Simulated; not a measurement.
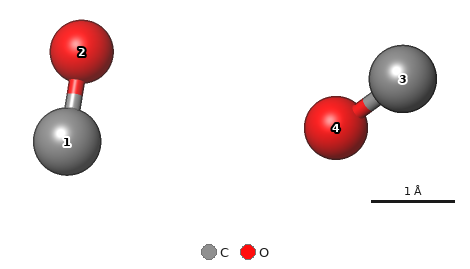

Figure 1. The input geometry (ball-and-stick view, seen on its broad side; atoms are numbered from 1 in the order of the input).

**Geometry relaxation, with input and output: C₂O₂ (part 1 of 2)**

- system: C₂O₂, SMILES [C-]#[O+].[C-]#[O+]
- method: RKS PBE0-D4/def2-TZVPP

Figures and captions count atoms from 1; the log counts them from 0 in places.

**Input**
```yaml
crystal:
  periodic: [false, false, false]
  atoms:
    - { symbol: C, position_ang: [-0.42959765, 0.87734289, 1.65079988] }
    - { symbol: O, position_ang: [0.53784541, 0.27137581, 1.67855884] }
    - { symbol: C, position_ang: [-0.08097659, -1.1127076, -2.01336969] }
    - { symbol: O, position_ang: [-0.14398117, -0.1126911, -1.46542903] }
basis:
  gaussian: { orbitals: def2-TZVPP }
hamiltonian:
  xc: pbe0
  dispersion: d4
relax:
  f_tol: 0.002
  max_steps: 150
```

Run as:
```bash
dft run input.yaml --threads 2 --pin off --max-ram 5120MiB --backend cpu --events-out ev --progress --plain --runs-dir out
```

**Output**
```
The last accepted step is kept in [file] (removed where the run ends without a failure and the disk answers)
Engine: dft, x86_64-unknown-linux-gnu
Functional definition: PBE0
  parameter a = 0.25
  parameter kappa = 0.804
  parameter beta = 0.06672455060314922
  exchange = (1 - a)*pbe_x(kappa = kappa, mu = beta*pi^2/3) + a*exact_x
  correlation = pbe_c(beta = beta)
662 factors; their error is unknown
mean field evaluation 1: about -6159.1092 eV, gradient 4.6e1 eV
mean field evaluation 2: about -6150.2943 eV, gradient 8.5e1 eV
mean field evaluation 4: about -6162.2784 eV, gradient 8.9e-1 eV
mean field evaluation 8: about -6162.3022 eV, gradient 3.6e-2 eV
mean field -6162.30216007 eV, -226.4604274242 hartree, gradient 3.8e-5 eV, S^2 0.000000; 0 other end points of the search recorded, 0 dependent functions left out
the calculation of the forces begins
reference -6162.30218498 eV, -226.4604283395 hartree; 14, 14 occupied and 110, 110 virtual orbitals, 662 factors
relax step   1: F+E_penalty+E_count = -6162.33709915 eV  Δ(F+E_penalty+E_count) = +0.000e0 eV  max|allowed force component| = 1.926e0 eV/Å  Δτ_max = 0.0000 Å  (23 SCF iters, accepted)
these checks for a lower state are left out or cut short: starts, cluster_reference, orbital_swaps, neighbouring_geometries, increment
662 factors; their error is unknown
mean field evaluation 16: about -6162.3186 eV, gradient 4.4e-1 eV
mean field -6162.34187612 eV, -226.4618869619 hartree, gradient 2.5e-5 eV, S^2 0.000000; 0 other end points of the search recorded, 0 dependent functions left out
[... from here on the field's lines of each further geometry are left out, up to the last ...]
relax step   2: F+E_penalty+E_count = -6162.37339221 eV  Δ(F+E_penalty+E_count) = -3.629e-2 eV  max|allowed force component| = 1.244e0 eV/Å  Δτ_max = 0.1905 Å  (34 SCF iters, accepted)
relax step   3: F+E_penalty+E_count = -6162.37873664 eV  Δ(F+E_penalty+E_count) = -5.344e-3 eV  max|allowed force component| = 7.088e-1 eV/Å  Δτ_max = 0.0364 Å  (28 SCF iters, accepted)
relax step   4: F+E_penalty+E_count = -6162.38127458 eV  Δ(F+E_penalty+E_count) = -2.538e-3 eV  max|allowed force component| = 9.575e-3 eV/Å  Δτ_max = 0.0303 Å  (28 SCF iters, accepted)
relax step   5: F+E_penalty+E_count = -6162.38137812 eV  Δ(F+E_penalty+E_count) = -1.035e-4 eV  max|allowed force component| = 1.323e-2 eV/Å  Δτ_max = 0.0155 Å  (28 SCF iters, accepted)
relax step   6: F+E_penalty+E_count = -6162.38070492 eV  Δ(F+E_penalty+E_count) = +6.732e-4 eV  max|allowed force component| = 3.175e-1 eV/Å  Δτ_max = 0.0719 Å  (28 SCF iters, rejected (line search))
relax step   7: F+E_penalty+E_count = -6162.38149003 eV  Δ(F+E_penalty+E_count) = -1.119e-4 eV  max|allowed force component| = 7.839e-3 eV/Å  Δτ_max = 0.0212 Å  (27 SCF iters, accepted)
relax step   8: F+E_penalty+E_count = -6162.36641673 eV  Δ(F+E_penalty+E_count) = +1.507e-2 eV  max|allowed force component| = 1.366e0 eV/Å  Δτ_max = 0.0989 Å  (34 SCF iters, rejected (line search))
relax step   9: F+E_penalty+E_count = -6162.38155072 eV  Δ(F+E_penalty+E_count) = -6.068e-5 eV  max|allowed force component| = 1.684e-2 eV/Å  Δτ_max = 0.0130 Å  (27 SCF iters, accepted)
relax step  10: F+E_penalty+E_count = -6162.38160198 eV  Δ(F+E_penalty+E_count) = -5.127e-5 eV  max|allowed force component| = 4.135e-2 eV/Å  Δτ_max = 0.0148 Å  (27 SCF iters, accepted)
relax step  11: F+E_penalty+E_count = -6162.38162477 eV  Δ(F+E_penalty+E_count) = -2.279e-5 eV  max|allowed force component| = 7.843e-2 eV/Å  Δτ_max = 0.0191 Å  (27 SCF iters, accepted)
relax step  12: F+E_penalty+E_count = -6162.38171954 eV  Δ(F+E_penalty+E_count) = -9.476e-5 eV  max|allowed force component| = 2.897e-2 eV/Å  Δτ_max = 0.0104 Å  (27 SCF iters, accepted)
relax step  13: F+E_penalty+E_count = -6162.38177278 eV  Δ(F+E_penalty+E_count) = -5.325e-5 eV  max|allowed force component| = 2.881e-2 eV/Å  Δτ_max = 0.0121 Å  (27 SCF iters, accepted)
relax step  14: F+E_penalty+E_count = -6162.38150050 eV  Δ(F+E_penalty+E_count) = +2.723e-4 eV  max|allowed force component| = 2.140e-1 eV/Å  Δτ_max = 0.0316 Å  (27 SCF iters, rejected (line search))
relax step  15: F+E_penalty+E_count = -6162.38181884 eV  Δ(F+E_penalty+E_count) = -4.606e-5 eV  max|allowed force component| = 5.612e-2 eV/Å  Δτ_max = 0.0157 Å  (27 SCF iters, accepted)
relax step  16: F+E_penalty+E_count = -6162.38186395 eV  Δ(F+E_penalty+E_count) = -4.511e-5 eV  max|allowed force component| = 6.318e-2 eV/Å  Δτ_max = 0.0134 Å  (27 SCF iters, accepted)
relax step  17: F+E_penalty+E_count = -6162.38192559 eV  Δ(F+E_penalty+E_count) = -6.163e-5 eV  max|allowed force component| = 3.508e-2 eV/Å  Δτ_max = 0.0098 Å  (27 SCF iters, accepted)
relax step  18: F+E_penalty+E_count = -6162.38196906 eV  Δ(F+E_penalty+E_count) = -4.347e-5 eV  max|allowed force component| = 2.506e-2 eV/Å  Δτ_max = 0.0133 Å  (27 SCF iters, accepted)
relax step  19: F+E_penalty+E_count = -6162.38195162 eV  Δ(F+E_penalty+E_count) = +1.744e-5 eV  max|allowed force component| = 9.745e-2 eV/Å  Δτ_max = 0.0212 Å  (29 SCF iters, rejected (line search))
relax step  20: F+E_penalty+E_count = -6162.38194098 eV  Δ(F+E_penalty+E_count) = +2.808e-5 eV  max|allowed force component| = 7.320e-2 eV/Å  Δτ_max = 0.0085 Å  (27 SCF iters, rejected (line search))
relax step  21: F+E_penalty+E_count = -6162.38198851 eV  Δ(F+E_penalty+E_count) = -1.945e-5 eV  max|allowed force component| = 7.976e-4 eV/Å  Δτ_max = 0.0041 Å  (28 SCF iters, accepted)
relax step  22: F+E_penalty+E_count = -6162.38202196 eV  Δ(F+E_penalty+E_count) = -3.344e-5 eV  max|allowed force component| = 2.009e-2 eV/Å  Δτ_max = 0.0130 Å  (27 SCF iters, accepted)
relax step  23: F+E_penalty+E_count = -6162.38196224 eV  Δ(F+E_penalty+E_count) = +5.972e-5 eV  max|allowed force component| = 1.066e-1 eV/Å  Δτ_max = 0.0196 Å  (27 SCF iters, rejected (line search))
relax step  24: F+E_penalty+E_count = -6162.38199843 eV  Δ(F+E_penalty+E_count) = +2.352e-5 eV  max|allowed force component| = 7.325e-2 eV/Å  Δτ_max = 0.0077 Å  (28 SCF iters, rejected (line search))
relax step  25: F+E_penalty+E_count = -6162.38203508 eV  Δ(F+E_penalty+E_count) = -1.313e-5 eV  max|allowed force component| = 1.303e-3 eV/Å  Δτ_max = 0.0037 Å  (29 SCF iters, accepted)
relax step  26: F+E_penalty+E_count = -6162.38206405 eV  Δ(F+E_penalty+E_count) = -2.897e-5 eV  max|allowed force component| = 7.884e-3 eV/Å  Δτ_max = 0.0119 Å  (27 SCF iters, accepted)
relax step  27: F+E_penalty+E_count = -6162.37822642 eV  Δ(F+E_penalty+E_count) = +3.838e-3 eV  max|allowed force component| = 6.011e-1 eV/Å  Δτ_max = 0.0557 Å  (33 SCF iters, rejected (line search))
relax step  28: F+E_penalty+E_count = -6162.38208157 eV  Δ(F+E_penalty+E_count) = -1.752e-5 eV  max|allowed force component| = 9.365e-4 eV/Å  Δτ_max = 0.0070 Å  (27 SCF iters, accepted)
relax step  29: F+E_penalty+E_count = -6162.37931600 eV  Δ(F+E_penalty+E_count) = +2.766e-3 eV  max|allowed force component| = 5.304e-1 eV/Å  Δτ_max = 0.0550 Å  (33 SCF iters, rejected (line search))
relax step  30: F+E_penalty+E_count = -6162.38197500 eV  Δ(F+E_penalty+E_count) = +1.066e-4 eV  max|allowed force component| = 1.315e-1 eV/Å  Δτ_max = 0.0268 Å  (28 SCF iters, rejected (line search))
relax step  31: F+E_penalty+E_count = -6162.38210545 eV  Δ(F+E_penalty+E_count) = -2.388e-5 eV  max|allowed force component| = 2.746e-2 eV/Å  Δτ_max = 0.0130 Å  (27 SCF iters, accepted)
relax step  32: F+E_penalty+E_count = -6162.38210556 eV  Δ(F+E_penalty+E_count) = -1.117e-7 eV  max|allowed force component| = 6.222e-2 eV/Å  Δτ_max = 0.0135 Å  (28 SCF iters, accepted)
relax step  33: F+E_penalty+E_count = -6162.38214472 eV  Δ(F+E_penalty+E_count) = -3.916e-5 eV  max|allowed force component| = 1.331e-2 eV/Å  Δτ_max = 0.0025 Å  (28 SCF iters, accepted)
the calculation of the forces begins
reference -6162.34929352 eV, -226.4621595466 hartree; 14, 14 occupied and 110, 110 virtual orbitals, 662 factors
relax step  34: F+E_penalty+E_count = -6162.38215574 eV  Δ(F+E_penalty+E_count) = -1.101e-5 eV  max|allowed force component| = 4.516e-4 eV/Å  Δτ_max = 0.0051 Å  (28 SCF iters, accepted)
662 factors; their error is unknown
mean field evaluation 256: about -6162.3493 eV, gradient 1.3e-5 eV
```

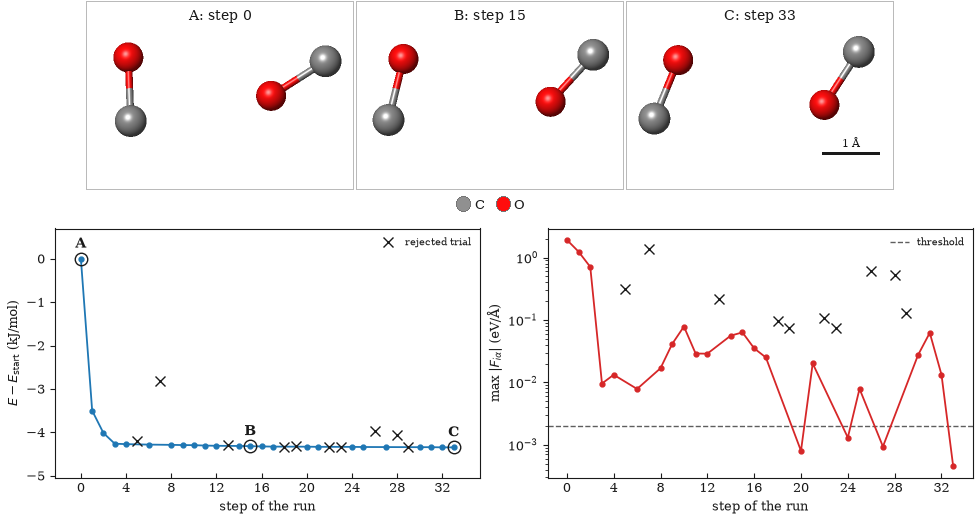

Figure 2. Frames of the relaxation (ball-and-stick view, seen at a tilt) above the curves, on which the letters mark them (the first geometry is step 0 here and step 1 in the log).

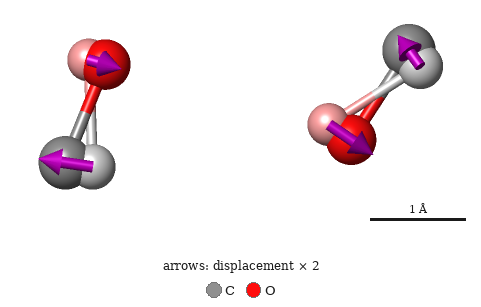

Figure 3. Start (faint) and end (solid) with the displacements as pink arrows, magnified 2 times (ball-and-stick view, seen at a tilt). The two geometries are laid on each other by the best rigid fit. The energy falls by 4.35 kJ/mol in 33 geometry steps. Largest force component: 1.9 eV/Å at the start, 0.00045 eV/Å at the end. The line search rejected the trial steps at points 5, 7, 13, 18, 19, 22, 23, 26 and more (counted from 0) and went back. C1 moves most after the best rigid fit: 0.29 Å. By element the largest moves are C 0.29 Å, O 0.28 Å. Distances before and after: C1–O2 1.142 → 1.123 Å. (Atoms are counted from 1 in the order of the input.)

```
mean field -6162.34926861 eV, -226.4621586310 hartree, gradient 1.3e-5 eV, S^2 0.000000; 1 other end points of the search recorded, 0 dependent functions left out
the calculation of the forces begins
reference -6162.34929352 eV, -226.4621595466 hartree; 14, 14 occupied and 110, 110 virtual orbitals, 662 factors
Total energy: -6162.38218065 eV, -226.4633681262 hartree
Atom 0 at    -0.272646     1.036092     1.844393 Å, force     0.000259     0.000304     0.000182 eV/Å
Atom 1 at     0.382796     0.152080     1.618205 Å, force    -0.000259    -0.000342    -0.000291 eV/Å
Atom 2 at     0.131414    -1.108333    -1.976697 Å, force     0.000452     0.000055     0.000214 eV/Å
Atom 3 at    -0.358274    -0.156520    -1.635341 Å, force    -0.000452    -0.000016    -0.000106 eV/Å
Dipole moment:     0.003882     0.001396     0.001079 e Å
```

**Trajectory as extended XYZ (Å, eV, eV/Å), 34 frames, from step=1 to step=34**
```
4
Properties=species:S:1:pos:R:3:forces:R:3 step=1 energy=-6162.33710
C    -0.4296    0.8773    1.6508    1.8545  -1.1558   0.0688
O     0.5378    0.2714    1.6786   -1.8525   1.1632  -0.0384
C    -0.0810   -1.1127   -2.0134   -0.1196   1.9182   1.0492
O    -0.1440   -0.1127   -1.4654    0.1176  -1.9256  -1.0796
4
Properties=species:S:1:pos:R:3:forces:R:3 step=2 energy=-6162.37339
C    -0.4092    0.9103    1.7747    0.0360  -0.0229  -0.0004
O     0.5318    0.2961    1.7890   -0.0370   0.0220  -0.0060
C    -0.0670   -1.1687   -2.0593   -0.1235   1.2440   0.4781
O    -0.1723   -0.1143   -1.6539    0.1245  -1.2432  -0.4717
4
Properties=species:S:1:pos:R:3:forces:R:3 step=3 energy=-6162.37874
C    -0.4045    0.9205    1.7867    0.0021  -0.0006  -0.0012
O     0.5210    0.2843    1.7562   -0.0027  -0.0002  -0.0039
C    -0.0571   -1.1630   -2.0528   -0.0798   0.7088   0.2803
O    -0.1761   -0.1184   -1.6395    0.0804  -0.7080  -0.2752
4
Properties=species:S:1:pos:R:3:forces:R:3 step=4 energy=-6162.38127
C    -0.3998    0.9282    1.7993   -0.0034   0.0035  -0.0007
O     0.5113    0.2747    1.7292    0.0029  -0.0042  -0.0035
C    -0.0491   -1.1589   -2.0436    0.0023  -0.0089  -0.0035
O    -0.1790   -0.1208   -1.6343   -0.0019   0.0096   0.0077
4
Properties=species:S:1:pos:R:3:forces:R:3 step=5 energy=-6162.38138
C    -0.3973    0.9292    1.7924    0.0113  -0.0069  -0.0012
O     0.5075    0.2674    1.7160   -0.0117   0.0066  -0.0015
C    -0.0433   -1.1550   -2.0335    0.0030  -0.0129  -0.0052
O    -0.1836   -0.1183   -1.6243   -0.0027   0.0132   0.0079
4
Properties=species:S:1:pos:R:3:forces:R:3 step=6 energy=-6162.38070 accepted=F
C    -0.3784    0.9486    1.7855    0.3175  -0.2621  -0.0449
O     0.4821    0.2323    1.6586   -0.3169   0.2631   0.0495
C    -0.0084   -1.1405   -2.0072   -0.0332   0.1737   0.0710
O    -0.2120   -0.1172   -1.5863    0.0326  -0.1746  -0.0757
```

Timing: a run of the PBE0-D4/def2-TZVPP relaxation behind this (4 atoms in its input) needed 32 s of wall time on 2 threads of virtual AMD Turin (Zen 5), with a peak memory of 0.19 GiB. The host was shared, and the program was a development build.
